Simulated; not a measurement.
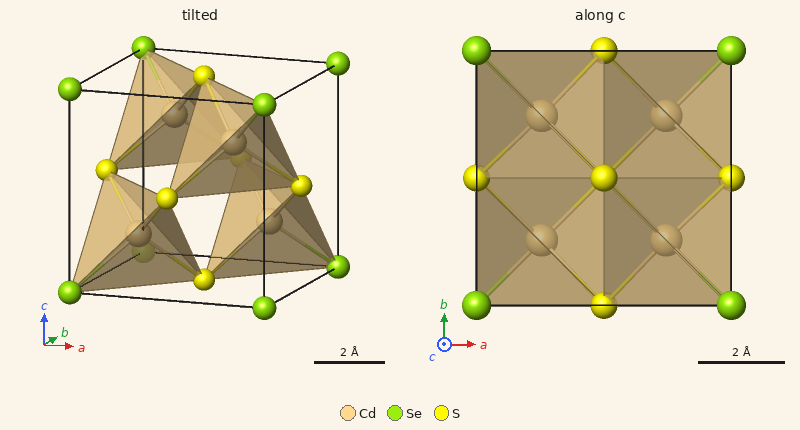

View slightly off an axis and along the c axis, drawn as a polyhedral model. The conventional unit cell is outlined; an atom on or near a face, edge or corner is repeated at each equivalent position.

Cd$_{4}$SeS$_{3}$, space group P-43m (No. 215), a = 5.992 Å, b = 5.992 Å, c = 5.992 Å, α = 90.00°, β = 90.00°, γ = 90.00°. It derives from a structure type filled with these elements by a generator (whether the compound takes this form wasn't checked). Earlier steps of the study may have refined or changed the cell and positions. A calculation with the program used it as input.

This one geometry was computed with an electronic-structure code (DFT, plane waves, PAW) at three levels of theory: r2SCAN, PBEsol and PBE.

> Which level gives the highest pressure at this volume, and what does that say about its equilibrium volume?

Highest: PBE (0.0 GPa), which points to the largest equilibrium volume. Lowest, with the smallest volume: PBEsol (-2.7 GPa). Levels within 0.5 GPa of each other can't be told apart.

> How does the band gap change with the level of theory?

PBEsol: a gap of 0.74 eV, direct; PBE: a gap of 0.87 eV, direct; r2SCAN: a gap of 1.32 eV, direct.

> Collect the results in a table.

| level | cutoff (eV) | k-mesh of the run's cell | gap (eV) | pressure (GPa) |
| --- | --- | --- | --- | --- |
| r2SCAN | 500 | 6×6×6 | 1.32 | -1.4 |
| PBEsol | 420 | 6×6×6 | 0.74 | -2.7 |
| PBE | 420 | 6×6×6 | 0.87 | 0.0 |

Gaps are taken on the k-mesh, the band path or extra points of each run.

Wall times with 8 atoms in the input: PBEsol single point, 67 s; PBE single point, 69 s; r2SCAN single point, 99 s. They ran on 4 threads of Arm Neoverse V1. Launch command: `dft run input.yaml --threads 4 --pin off --max-ram 8192MiB --backend cpu --events-out ev --progress --plain --runs-dir out`. The times give a sense of scale, and aren't a controlled comparison. The hosts were shared, so the times are rough. The program was a development build.
